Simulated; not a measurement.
## 1 ML Cr on Rh(001), 1 substrate layers: parallel and opposed starts

A self-consistent run ends on one state, which hangs on the start. Several orders of 1 ML Cr on Rh(001), 1 substrate layers are therefore started and their energies compared.

Program: an electronic-structure code. Level of theory: PBE; plane-wave spin-polarised DFT, collinear, PAW, relaxation of atoms; PAW set soft_1. Results are calculated unless marked as measured.

## (1) Starting point

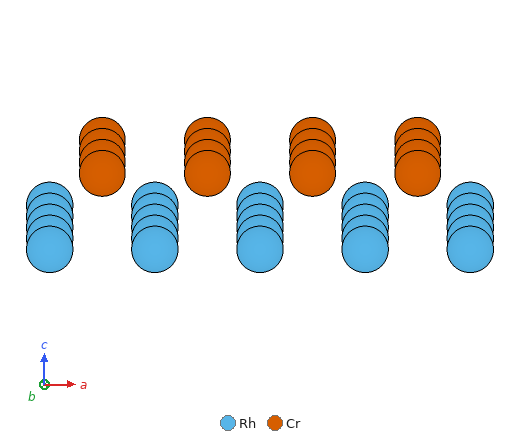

The cell as given, nearly edge on (rhodium blue, chromium orange). 4×4×1 cells are drawn. Some periodic images of atoms are drawn too.

The cell holds 2 atoms: 1 Rh and 1 Cr. Cell: a = 2.684 Å, b = 2.684 Å, c = 15.809 Å, α = 90.0°, β = 90.0°, γ = 90.0°. pseudomorphic film on a typed substrate lattice, hard-sphere layer spacings, unrelaxed, 14 A of vacuum. Vacuum lies along c.

## (2) A first, coarse relaxation

The free atoms are relaxed at fixed cell.

input.yaml reads:

```yaml
crystal:
  lattice:
    - [2.683965, 0.0, 0.0]
    - [0.0, 2.683965, 0.0]
    - [0.0, 0.0, 15.809132]
  atoms:
    - { symbol: Rh, position: [0.0, 0.0, 0.442782] }
    - { symbol: Cr, position: [0.5, 0.5, 0.557218], spin: 2.5 }
magnetization:
  spin_polarized: true
kpoints:
  mp_grid: { grid: [8, 8, 1] }
hamiltonian:
  xc: pbe
  pseudopotentials: { kind: paw, paw: { folder: soft_1 } }
scf:
  occupations: { method: fermi_dirac, width: 0.1 }
  lower_state_search: "off"
relax:
  adjacent_minimum: "off"
  f_tol: 0.05
  max_steps: 40
```

The run is started by

```console
dft run input.yaml --threads 4 --pin off --max-ram 8192MiB --backend cpu --events-out ev --progress --plain --runs-dir out
```

Numbers of over 12 decimals in the logs are rounded to 6 here.

The log of the run:

```text
Engine: dft, aarch64-unknown-linux-gnu
Pseudopotentials: kind: paw
Pseudopotential: Rh, paw, valence charge 17, recommended cutoff 420 eV (normal), soft_1/Rh.paw
Pseudopotential: Cr, paw, valence charge 14, recommended cutoff 420 eV (normal), soft_1/Cr.paw
Functional definition: PBE
  parameter kappa = 0.804
  parameter beta = 0.066725
  exchange = pbe_x(kappa = kappa, mu = beta*pi^2/3)
  correlation = pbe_c(beta = beta)
Crystal: 2 atoms, lattice volume = 113.884 Å³
Basis set: ecut = 420 eV, 2225 PW (Γ), exchange–correlation on 36×36×216 points (8 copies of the dense FFT grid, shifted against one another)
Bands: 21, of which v1, the nominal top of the filled ones, is band 16 counted from 1 (15 counted from 0)
Symmetry: 8 space group operations
Space group: P4mm (ITA 99), of the structure as read, at distance tolerance 4.8e-5 Å
Magnetic group: BNS 99.163 (UNI 823), of the structure as read, at distance tolerance 4.8e-5 Å
k-points: 15 of 64
Non-local potential: Rh, projectors of the file, l = 0: 3, l = 1: 2, l = 2: 2, l = 3: 1
Non-local potential: Cr, projectors of the file, l = 0: 3, l = 1: 2, l = 2: 3, l = 3: 1
PAW form: soft (Blöchl's): semilocal exchange-correlation on the pseudo side does not see the compensation charge
PAW one-centre angular grid: Rh, 590 points (default); XC on 64 Gauss nodes
PAW one-centre angular grid: Cr, 590 points (default); XC on 64 Gauss nodes
Initial density: superposition of atomic densities (neutral atoms: chi_scale 0, normalization atom)
Starting moments: Σ|m| = 2.5 μB on 1 of 2 sites
Initial wavefunctions: pseudopotential atomic-orbital guess
Functional: x = pbe(κ = 0.804, μ = 0.219515), c = pbe(β = 0.066725)
SCF iter   1: F=—  HF=-9780.497739 eV  |F-HF|=—  |Δ(HF+E_count)|=         —  Δρ=8.59e-2 (↑8.59e-2 ↓2.71e-2)  dr2=2.51e1  dr2_m=1.24e0  M=1.880 μB ∫|m|=1.951 μB  β_m=0.30  ethr=3.10e-3  ⟨swp⟩=7.4  Hψ=3246  notcnv=0
preconditioner: auto → LDOS  [metal: Δε(μ)=0.054 eV  Ē_g=5.430 eV  σ=0.100 eV  W_gap=0.13  n_scr=10 (ndim 8)  ℏωp=13.5 eV  f_vac=0.630  D(μ)=3.12/eV (n_scr^D=10)]
spin=Collinear: LDOS preconditioning applied to the charge; magnetization (m = ρ↑ − ρ↓) channel mixes plain (no charge-response kernel on spin).
SCF iter   2: F=—  HF=-9778.598906 eV  |F-HF|=—  |Δ(HF+E_count)|=    1.90e0  Δρ=4.76e-2 (↑4.76e-2 ↓2.25e-2)  dr2=1.23e1  dr2_m=2.92e-1  M=2.062 μB ∫|m|=2.194 μB  β_m=0.30  ethr=3.10e-3  ⟨swp⟩=3.4  Hψ=1623  notcnv=0
SCF iter   3: F=—  HF=-9777.965866 eV  |F-HF|=—  |Δ(HF+E_count)|=   6.33e-1  Δρ=1.11e-2 (↑1.11e-2 ↓1.02e-2)  dr2=3.32e-1  dr2_m=3.82e-2  M=2.466 μB ∫|m|=2.591 μB  β_m=1.00  ethr=3.10e-3  ⟨swp⟩=2.7  Hψ=1231  notcnv=0
SCF iter   4: F=—  HF=-9778.116992 eV  |F-HF|=—  |Δ(HF+E_count)|=   1.51e-1  Δρ=8.15e-3 (↑6.61e-3 ↓8.15e-3)  dr2=3.91e-1  dr2_m=5.93e-3  M=2.586 μB ∫|m|=2.746 μB  β_m=1.00  ethr=1.07e-3  ⟨swp⟩=2.2  Hψ=1184  notcnv=0
SCF iter   5: F=—  HF=-9778.186289 eV  |F-HF|=—  |Δ(HF+E_count)|=   6.93e-2  Δρ=8.94e-3 (↑8.94e-3 ↓4.09e-3)  dr2=1.67e-1  dr2_m=3.36e-2  M=2.784 μB ∫|m|=2.963 μB  β_m=1.00  ethr=1.07e-3  ⟨swp⟩=2.0  Hψ=794  notcnv=0
SCF iter   6: F=—  HF=-9778.211636 eV  |F-HF|=—  |Δ(HF+E_count)|=   2.53e-2  Δρ=4.52e-3 (↑4.52e-3 ↓3.08e-3)  dr2=5.98e-3  dr2_m=1.35e-2  M=2.938 μB ∫|m|=3.118 μB  β_m=1.00  ethr=5.40e-4  ⟨swp⟩=2.0  Hψ=821  notcnv=0
SCF iter   7: F=—  HF=-9778.229755 eV  |F-HF|=—  |Δ(HF+E_count)|=   1.81e-2  Δρ=3.45e-3 (↑3.32e-3 ↓3.45e-3)  dr2=1.76e-2  dr2_m=1.08e-2  M=3.090 μB ∫|m|=3.268 μB  β_m=1.00  ethr=1.93e-5  ⟨swp⟩=2.5  Hψ=1058  notcnv=0
SCF iter   8: F=—  HF=-9778.242736 eV  |F-HF|=—  |Δ(HF+E_count)|=   1.30e-2  Δρ=2.87e-3 (↑2.87e-3 ↓2.64e-3)  dr2=1.35e-3  dr2_m=7.57e-3  M=3.215 μB ∫|m|=3.394 μB  β_m=1.00  ethr=1.93e-5  ⟨swp⟩=2.1  Hψ=1043  notcnv=0
SCF iter   9: F=—  HF=-9778.256272 eV  |F-HF|=—  |Δ(HF+E_count)|=   1.35e-2  Δρ=3.63e-3 (↑3.63e-3 ↓2.27e-3)  dr2=6.54e-3  dr2_m=8.38e-3  M=3.335 μB ∫|m|=3.515 μB  β_m=1.00  ethr=4.37e-6  ⟨swp⟩=2.1  Hψ=976  notcnv=0
SCF iter  10: F=—  HF=-9778.264731 eV  |F-HF|=—  |Δ(HF+E_count)|=   8.46e-3  Δρ=1.72e-3 (↑1.36e-3 ↓1.72e-3)  dr2=5.02e-4  dr2_m=2.28e-3  M=3.402 μB ∫|m|=3.588 μB  β_m=1.00  ethr=4.37e-6  ⟨swp⟩=2.3  Hψ=1208  notcnv=0
SCF iter  11: F=—  HF=-9778.276580 eV  |F-HF|=—  |Δ(HF+E_count)|=   1.18e-2  Δρ=2.88e-3 (↑2.88e-3 ↓1.63e-3)  dr2=4.09e-3  dr2_m=4.89e-3  M=3.487 μB ∫|m|=3.674 μB  β_m=1.00  ethr=1.62e-6  ⟨swp⟩=2.4  Hψ=1143  notcnv=0
SCF iter  12: F=—  HF=-9778.282886 eV  |F-HF|=—  |Δ(HF+E_count)|=   6.31e-3  Δρ=1.21e-3 (↑7.43e-4 ↓1.21e-3)  dr2=1.88e-3  dr2_m=5.42e-4  M=3.521 μB ∫|m|=3.713 μB  β_m=1.00  ethr=1.62e-6  ⟨swp⟩=3.0  Hψ=1361  notcnv=0
SCF iter  13: F=—  HF=-9778.289591 eV  |F-HF|=—  |Δ(HF+E_count)|=   6.71e-3  Δρ=1.87e-3 (↑1.87e-3 ↓1.27e-3)  dr2=6.69e-4  dr2_m=2.51e-3  M=3.576 μB ∫|m|=3.770 μB  β_m=1.00  ethr=1.62e-6  ⟨swp⟩=2.0  Hψ=1088  notcnv=0
SCF iter  14: F=—  HF=-9778.293021 eV  |F-HF|=—  |Δ(HF+E_count)|=   3.43e-3  Δρ=1.33e-3 (↑1.33e-3 ↓7.59e-4)  dr2=6.27e-4  dr2_m=1.06e-3  M=3.614 μB ∫|m|=3.812 μB  β_m=1.00  ethr=1.62e-6  ⟨swp⟩=2.1  Hψ=898  notcnv=0
SCF iter  15: F=—  HF=-9778.296151 eV  |F-HF|=—  |Δ(HF+E_count)|=   3.13e-3  Δρ=6.63e-4 (↑3.38e-4 ↓6.63e-4)  dr2=3.45e-4  dr2_m=2.03e-4  M=3.631 μB ∫|m|=3.834 μB  β_m=0.30  ethr=1.62e-6  ⟨swp⟩=2.0  Hψ=1108  notcnv=0
Mixer restart at iter 15: flushing history
spin-set hold released at iteration 15 (site moments contracting): the magnetisation degrees of freedom join the quasi-Newton model from the next iteration; the mixer history was flushed
SCF iter  16: F=—  HF=-9778.299033 eV  |F-HF|=—  |Δ(HF+E_count)|=   2.88e-3  Δρ=8.82e-4 (↑8.82e-4 ↓8.16e-4)  dr2=1.64e-5  dr2_m=7.52e-4  M=3.649 μB ∫|m|=3.853 μB  β_m=0.65  ethr=1.11e-6  ⟨swp⟩=2.0  Hψ=859  notcnv=0
SCF iter  17: F=—  HF=-9778.302958 eV  |F-HF|=—  |Δ(HF+E_count)|=   3.92e-3  Δρ=9.95e-4 (↑9.95e-4 ↓9.00e-4)  dr2=8.25e-5  dr2_m=9.16e-4  M=3.688 μB ∫|m|=3.899 μB  β_m=0.82  ethr=5.30e-8  ⟨swp⟩=3.1  Hψ=1394  notcnv=0
SCF iter  18: F=—  HF=-9778.303976 eV  |F-HF|=—  |Δ(HF+E_count)|=   1.02e-3  Δρ=1.02e-3 (↑1.02e-3 ↓3.53e-4)  dr2=7.32e-4  dr2_m=4.29e-4  M=3.724 μB ∫|m|=3.944 μB  β_m=0.84  ethr=5.30e-8  ⟨swp⟩=3.0  Hψ=1391  notcnv=0
SCF iter  19: F=—  HF=-9778.303967 eV  |F-HF|=—  |Δ(HF+E_count)|=   8.52e-6  Δρ=1.67e-4 (↑1.67e-4 ↓1.22e-4)  dr2=9.22e-5  dr2_m=1.26e-5  M=3.730 μB ∫|m|=3.955 μB  β_m=0.75  ethr=5.30e-8  ⟨swp⟩=3.0  Hψ=1381  notcnv=0
SCF iter  20: F=-9778.303969 eV  HF=-9778.303967 eV  |F-HF|=1.34e-6  |Δ(HF+E_count)|=   2.58e-7  Δρ=6.78e-5 (↑4.16e-5 ↓6.78e-5)  dr2=9.13e-6  dr2_m=2.41e-6  M=3.732 μB ∫|m|=3.959 μB  ethr=5.30e-8  ⟨swp⟩=5.0  Hψ=1991  notcnv=0
SCF 1 converged in 20 iterations: F = -9778.303969 eV  dr2 = 9.13e-6
[...]
relax step   1: F+E_penalty+E_count = -9778.30396880 eV  Δ(F+E_penalty+E_count) = +0.000e0 eV  max|allowed force component| = 1.091e0 eV/Å  Δτ_max = 0.0000 Å  (20 SCF iters, dr2 threshold 6.25e-5 eV, accepted)
[...]
relax step   2: F+E_penalty+E_count = -9778.41951669 eV  Δ(F+E_penalty+E_count) = -1.155e-1 eV  max|allowed force component| = 3.309e-1 eV/Å  Δτ_max = 0.0783 Å  (7 SCF iters, dr2 threshold 7.44e-5 eV, accepted)
[...]
relax step   4: F+E_penalty+E_count = -9778.42890508 eV  Δ(F+E_penalty+E_count) = -5.548e-6 eV  max|allowed force component| = 3.663e-3 eV/Å  Δτ_max = 0.0000 Å  (6 SCF iters, accepted)
SCF converged after 6 iterations
Magnetization: 3.3795 μB (17.1897 up, 13.8103 down)
Absolute magnetization: 3.5896 μB (∫|ρ↑−ρ↓|, with the PAW one-centre terms)
Spin contamination: 0.1798 ħ² per cell (⟨S²⟩ above its minimum at these occupations)
Per-site moments (μB) at R_I (Å): [(0.024024, 1.023124), (2.685437, 1.023124)]
Free energy (F): -9778.428905 eV
Harris-Foulkes:  -9778.428905 eV  (|F-HF|=8.25e-9)
Internal energy: -9778.328156 eV  (E = F + TS)
E sigma→0 (E₀):  -9778.378530 eV
Entropy (-TS):   -0.100749 eV (-50.375 meV/atom)
Fermi energy:    1.466509 eV
--- Per-component energies (eV) ---
  E_band       = -826.527012
  E_kinetic    = 839.858477
  E_local      = -23462.793777  (includes V_loc(G=0)·N_el)
  E_nonlocal   = 348.124353
  E_hartree    = 11206.466925
  E_xc         = -315.230004
  E_vxc        = -397.293308  (∫ρ·V_xc dr)
  E_paw        = -4827.435176  (= ΣΔE_a)
  E_vpaw       = -567.368902  (= ΣTr[D̂ρ^β])
  E_aug_tail   = 0.001004  (compensation charges beyond the density's cutoff)
  E_ewald      = 6432.680043
  E_smearing   = -0.100749  (= −TS)
  E_closure    = 0.000000  (closes the sum)
  Σ components = -9778.428905   (vs F -9778.428905, Δ=0.00e0)
--- Forces (eV/Å), atoms counted from 1 ---
  atom   1  Rh    -0.00000000     0.00000000    -0.00368540
  atom   2  Cr     0.00000000    -0.00000000     0.00364126
  max |Σ_I F_I| component: 4.41e-5 eV/Å
--- Relaxed structure (4 steps of the walk, 4 accepted, 0 SCFs on fresh bases) ---
  F+E_penalty+E_count = -9778.42890508 eV   max|allowed force component| = 3.663e-3 eV/Å
  atoms:
    - { symbol: Rh, position: [7.681992534305778e-18, 0.0, 0.449495] }
    - { symbol: Cr, position: [0.5, 0.5, 0.550505] }
```

The job ended after 8.6 s (4 threads of Arm Neoverse V1, shared host; peak memory 0.43 GiB).

Step by step:

| step | energy less that of the first step (eV) | largest force component (eV/Å) |
| --- | --- | --- |
| 1 | 0.0000 | 1.0910 |
| 2 | -0.1155 | 0.3309 |
| 3 | -0.1249 | 0.0043 |
| 4 | -0.1249 | 0.0037 |

The run keeps the 8 symmetry operations that it works with, so distortions that break them were not tested.

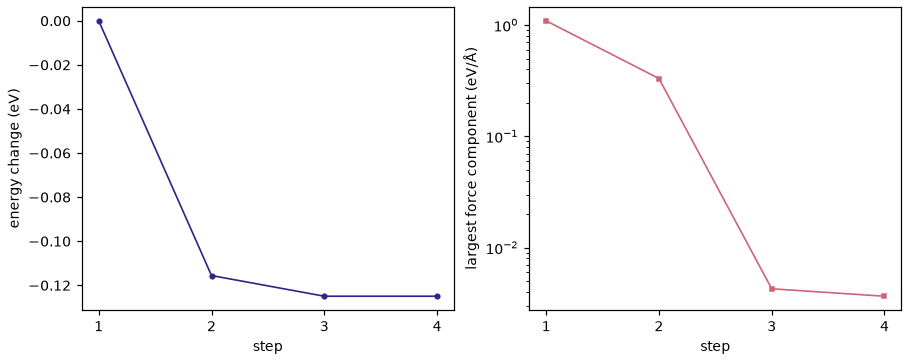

Energy and largest force along the relaxation.

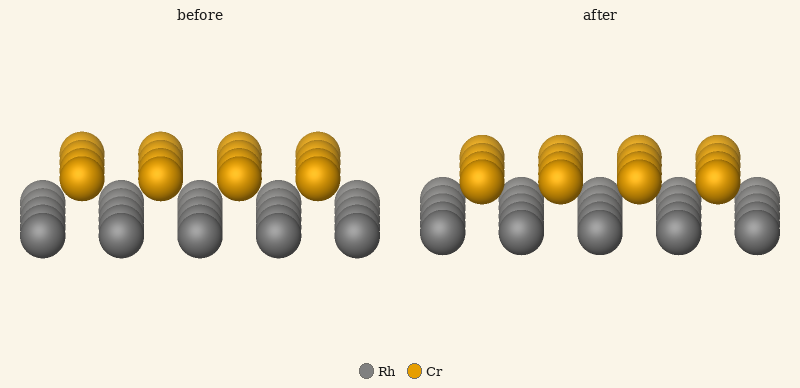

Before and after, at one scale.

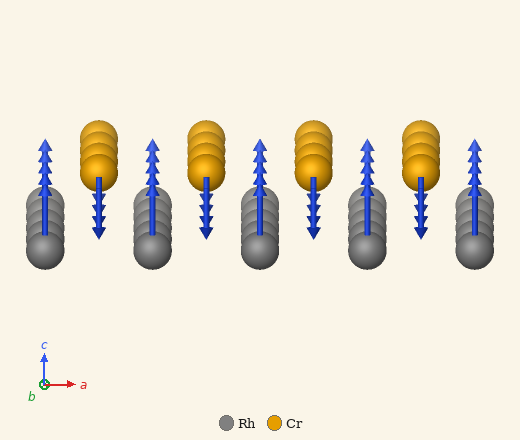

Displacements in the relaxation, exaggerated; the longest in the cell stands for 0.11 Å. 4×4×1 cells are drawn. Some periodic images of atoms are drawn too.

The atoms that moved most (Å):

```
atom     dx     dy      dz  length
 Rh1  0.000  0.000   0.106   0.106
 Cr2  0.000  0.000  -0.106   0.106
```

Final coordinates:

```xyz
2
Lattice="2.6840 0.0000 0.0000 0.0000 2.6840 0.0000 0.0000 0.0000 15.8091" Properties=species:S:1:pos:R:3
Rh    0.0000    0.0000    7.1061
Cr    1.3420    1.3420    8.7030
```

The relaxation ends 62 meV an atom lower, with a largest force component of 0.0037 eV/Å.

## (3) Relaxing the structure

The relaxation goes on from the geometry reached so far.

input.yaml, the sections that differ from step 2:

```yaml
crystal:
  lattice:
    - [2.683965, 0.0, 0.0]
    - [0.0, 2.683965, 0.0]
    - [0.0, 0.0, 15.809132]
  atoms:
    - { symbol: Rh, position: [0.0, 0.0, 0.44949466] }
    - { symbol: Cr, position: [0.5, 0.5, 0.55050534], spin: 2.5 }
kpoints:
  mp_grid: { grid: [12, 12, 1] }
relax:
  adjacent_minimum: "off"
  f_tol: 0.01
  max_steps: 60
# magnetization, hamiltonian, scf: as in step 2
```

The log of the run:

```text
[...]
Crystal: 2 atoms, lattice volume = 113.884 Å³
Basis set: ecut = 420 eV, 2225 PW (Γ), exchange–correlation on 36×36×216 points (8 copies of the dense FFT grid, shifted against one another)
Bands: 21, of which v1, the nominal top of the filled ones, is band 16 counted from 1 (15 counted from 0)
Symmetry: 8 space group operations
[...]
k-points: 28 of 144
[...]
Starting moments: Σ|m| = 2.5 μB on 1 of 2 sites
[...]
SCF iter   1: F=—  HF=-9780.458012 eV  |F-HF|=—  |Δ(HF+E_count)|=         —  Δρ=7.88e-2 (↑7.88e-2 ↓2.56e-2)  dr2=1.86e1  dr2_m=1.09e0  M=2.022 μB ∫|m|=2.076 μB  β_m=0.30  ethr=3.10e-3  ⟨swp⟩=7.4  Hψ=6179  notcnv=0
[...]
SCF iter  19: F=-9778.452864 eV  HF=-9778.452864 eV  |F-HF|=1.43e-7  |Δ(HF+E_count)|=   1.79e-6  Δρ=1.64e-5 (↑1.25e-5 ↓1.64e-5)  dr2=8.97e-7  dr2_m=1.43e-7  M=3.456 μB ∫|m|=3.597 μB  ethr=8.06e-9  ⟨swp⟩=5.0  Hψ=3894  notcnv=0
SCF 1 converged in 19 iterations: F = -9778.452864 eV  dr2 = 8.97e-7
[...]
relax step   1: F+E_penalty+E_count = -9778.45286424 eV  Δ(F+E_penalty+E_count) = +0.000e0 eV  max|allowed force component| = 9.001e-2 eV/Å  Δτ_max = 0.0000 Å  (19 SCF iters, dr2 threshold 2.50e-6 eV, accepted)
[...]
relax step   2: F+E_penalty+E_count = -9778.45329508 eV  Δ(F+E_penalty+E_count) = -4.308e-4 eV  max|allowed force component| = 2.667e-2 eV/Å  Δτ_max = 0.0037 Å  (6 SCF iters, dr2 threshold 5.06e-7 eV, accepted)
[...]
relax step   3: F+E_penalty+E_count = -9778.45333676 eV  Δ(F+E_penalty+E_count) = -4.168e-5 eV  max|allowed force component| = 2.477e-5 eV/Å  Δτ_max = 0.0016 Å  (6 SCF iters, accepted)
SCF converged after 6 iterations
Magnetization: 3.4692 μB (17.2346 up, 13.7654 down)
Absolute magnetization: 3.6408 μB (∫|ρ↑−ρ↓|, with the PAW one-centre terms)
[...]
Per-site moments (μB) at R_I (Å): [(0.070018, 1.025922), (2.716526, 1.025922)]
Free energy (F): -9778.453337 eV
[...]
Internal energy: -9778.366231 eV  (E = F + TS)
E sigma→0 (E₀):  -9778.409784 eV
Entropy (-TS):   -0.087106 eV (-43.553 meV/atom)
Fermi energy:    1.453794 eV
[...]
--- Forces (eV/Å), atoms counted from 1 ---
  atom   1  Rh     0.00000000     0.00000000     0.00000563
  atom   2  Cr    -0.00000000     0.00000000    -0.00004391
  max |Σ_I F_I| component: 3.83e-5 eV/Å
--- Relaxed structure (3 steps of the walk, 3 accepted, 0 SCFs on fresh bases) ---
  F+E_penalty+E_count = -9778.45333676 eV   max|allowed force component| = 2.477e-5 eV/Å
  atoms:
    - { symbol: Rh, position: [-3.805082668621087e-19, 0.0, 0.449162] }
    - { symbol: Cr, position: [0.5, 0.5, 0.550838] }
```

Elapsed: 12 s, on 4 threads; peak memory 0.48 GiB.

The steps of the relaxation:

| step | energy less that of the first step (eV) | largest force component (eV/Å) |
| --- | --- | --- |
| 1 | 0.0000 | 0.0900 |
| 2 | -0.0004 | 0.0267 |
| 3 | -0.0005 | 0.0000 |

The run keeps the 8 symmetry operations that it works with, so distortions that break them were not tested.

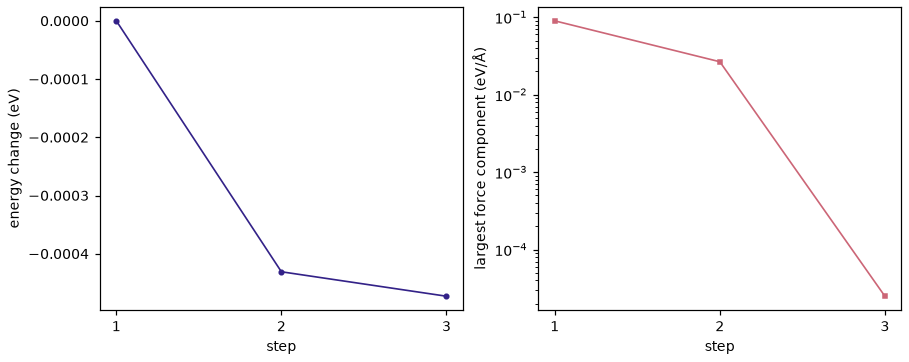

Energy and largest force along the relaxation.

Final coordinates:

```xyz
2
Lattice="2.6840 0.0000 0.0000 0.0000 2.6840 0.0000 0.0000 0.0000 15.8091" Properties=species:S:1:pos:R:3
Rh    0.0000    0.0000    7.1009
Cr    1.3420    1.3420    8.7083
```

The relaxation ends 0.2 meV an atom lower, with a largest force component of 2.5e-5 eV/Å.

## (4) Start 1: ferro +

The first start has every moment pointing the same way.

input.yaml, the sections that differ from step 3:

```yaml
crystal:
  lattice:
    - [2.683965, 0.0, 0.0]
    - [0.0, 2.683965, 0.0]
    - [0.0, 0.0, 15.809132]
  atoms:
    - { symbol: Rh, position: [0.0, 0.0, 0.44916217] }
    - { symbol: Cr, position: [0.5, 0.5, 0.55083783], spin: 2.5 }
checkpoint:
  write: ground.run
  compress: false
  write_wavefunctions: false
  write_every: 100000
# magnetization, kpoints, hamiltonian, scf: as in step 3
# relax: removed
```

The log of the run:

```text
[...]
Crystal: 2 atoms, lattice volume = 113.884 Å³
Basis set: ecut = 420 eV, 2225 PW (Γ)
Bands: 21, of which v1, the nominal top of the filled ones, is band 16 counted from 1 (15 counted from 0)
Symmetry: 8 space group operations
[...]
k-points: 28 of 144
[...]
Starting moments: Σ|m| = 2.5 μB on 1 of 2 sites
[...]
SCF iter   1: F=—  HF=-9780.467264 eV  |F-HF|=—  |Δ(HF+E_count)|=         —  Δρ=7.93e-2 (↑7.93e-2 ↓2.56e-2)  dr2=1.90e1  dr2_m=1.10e0  M=2.008 μB ∫|m|=2.065 μB  β_m=0.30  ethr=3.10e-3  ⟨swp⟩=7.4  Hψ=6177  notcnv=0
[...]
SCF iter  21: F=-9778.453308 eV  HF=-9778.453308 eV  |F-HF|=1.14e-8  |Δ(HF+E_count)|=   4.31e-8  Δρ=3.40e-6 (↑3.40e-6 ↓1.49e-6)  dr2=1.88e-8  dr2_m=4.22e-9  M=3.469 μB ∫|m|=3.619 μB  ethr=3.23e-10  ⟨swp⟩=1.3  Hψ=3094  notcnv=0
SCF 1 converged in 21 iterations: F = -9778.453308 eV  dr2 = 1.88e-8
[...]
SCF converged after 21 iterations
Magnetization: 3.4693 μB (17.2347 up, 13.7653 down)
Absolute magnetization: 3.6410 μB (∫|ρ↑−ρ↓|, with the PAW one-centre terms)
[...]
Per-site moments (μB) at R_I (Å): [(0.069958, 1.025922), (2.716678, 1.025922)]
Free energy (F): -9778.453308 eV
[...]
Internal energy: -9778.366209 eV  (E = F + TS)
E sigma→0 (E₀):  -9778.409759 eV
Entropy (-TS):   -0.087099 eV (-43.549 meV/atom)
Fermi energy:    1.454047 eV
[...]
```

The job ended after 6.9 s (4 threads; peak memory 0.45 GiB; 26 s of CPU time).

Site moment by atom:

| atom | site moment (μB) |
| --- | --- |
| Rh1 | 0.07 |
| Cr2 | 2.72 |

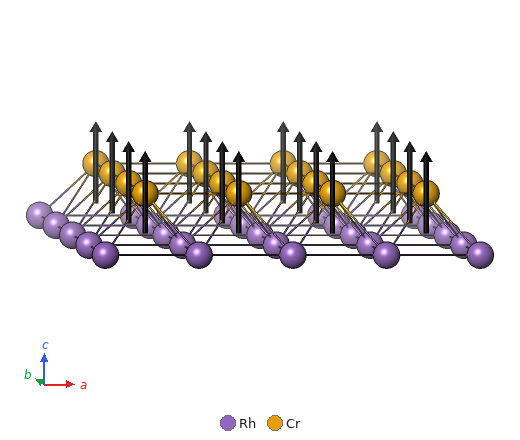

Site moment as arrows, the longest 2.72 μB. Up and down stand for the sign. Arrows give size and sign along the axis of quantisation, drawn up and down the page. 4×4×1 cells are drawn. Some periodic images of atoms are drawn too.

The run ends ferromagnetic, with moments up to 2.72 μB.

[end of part 1 of 2]

[Logs and program files are shortened in this print: banners, set-up blocks, solver, clock and traceback lines can be left out without a mark of their own.]

[Logs are printed without paths, hosts, clocks, repeated set-up lines and the standing remarks that a program may print on its own settings, such as how far it seeks lower states.]

[Hosts, paths, dates, database ids (printed as entryN), source tags and the programs' standing remarks are cut or masked in the printed files.]

[Where a cell is said to come from a database of computed structures, the database is the Materials Project.]
